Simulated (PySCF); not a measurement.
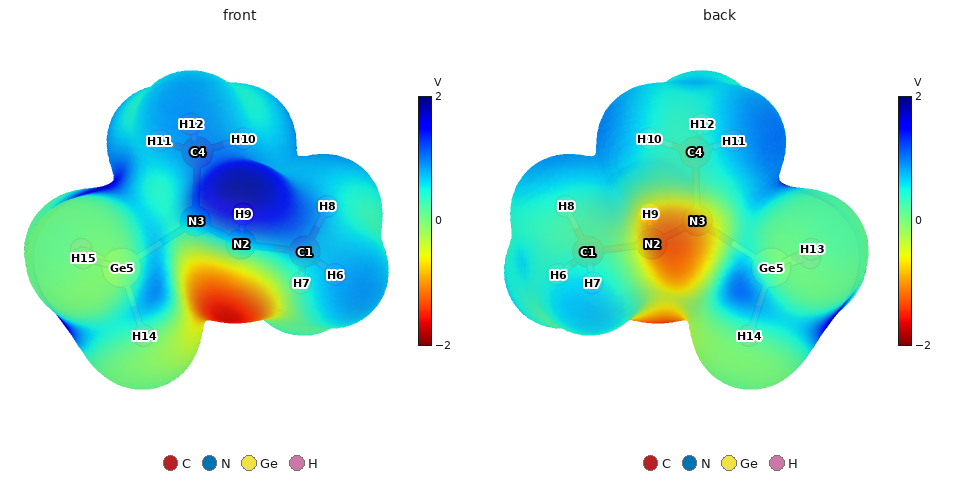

Figure 1: C2H10GeN2. The molecular electrostatic potential painted on the density surface at 0.004 e/bohr³, seen from the front and from behind; the colour scale runs from red (negative) to blue (positive).

Geometry: GFN2-xTB.

Level of theory: B3LYP/def2-SVPD, SCF density, gas phase in PySCF 2.14.0.

```yaml
atoms:
  - { symbol: C, position_ang: [1.7763, 0.7065, 0.7146] }
  - { symbol: N, position_ang: [1.0213, -0.2301, -0.1008] }
  - { symbol: N, position_ang: [-0.3731, 0.0375, -0.0909] }
  - { symbol: C, position_ang: [-1.0873, -0.4302, 1.0755] }
  - { symbol: Ge, position_ang: [-1.0271, -0.0374, -1.7935] }
  - { symbol: H, position_ang: [2.8361, 0.5056, 0.5662] }
  - { symbol: H, position_ang: [1.5497, 1.7118, 0.3632] }
  - { symbol: H, position_ang: [1.5516, 0.6472, 1.7866] }
  - { symbol: H, position_ang: [1.1985, -1.1837, 0.2232] }
  - { symbol: H, position_ang: [-0.7370, 0.0857, 1.9737] }
  - { symbol: H, position_ang: [-2.1438, -0.2053, 0.9385] }
  - { symbol: H, position_ang: [-0.9768, -1.5127, 1.2325] }
  - { symbol: H, position_ang: [-2.4234, 0.5006, -1.7465] }
  - { symbol: H, position_ang: [-0.1055, 0.8260, -2.5785] }
  - { symbol: H, position_ang: [-1.0639, -1.4135, -2.4131] }
```

Question: Where is the surface potential most negative and most positive?

Answer: The most negative region (about −1.6 V, or −37 kcal/mol for a unit charge) lies over N2, the most positive (about +1.8 V, or +42 kcal/mol for a unit charge) over Ge5 and H9. N2 is a likely acceptor of a hydrogen bond.

Question: What dipole moment does the calculation give?

Answer: Its dipole moment is 1.43 D.

The TDDFT B3LYP/def2-SVPD run behind this (15 atoms in its input) needed 38 s (wall time) on one thread of Arm Neoverse V1, with a peak memory of 0.82 GiB. The host was shared with other jobs, which can slow a run.
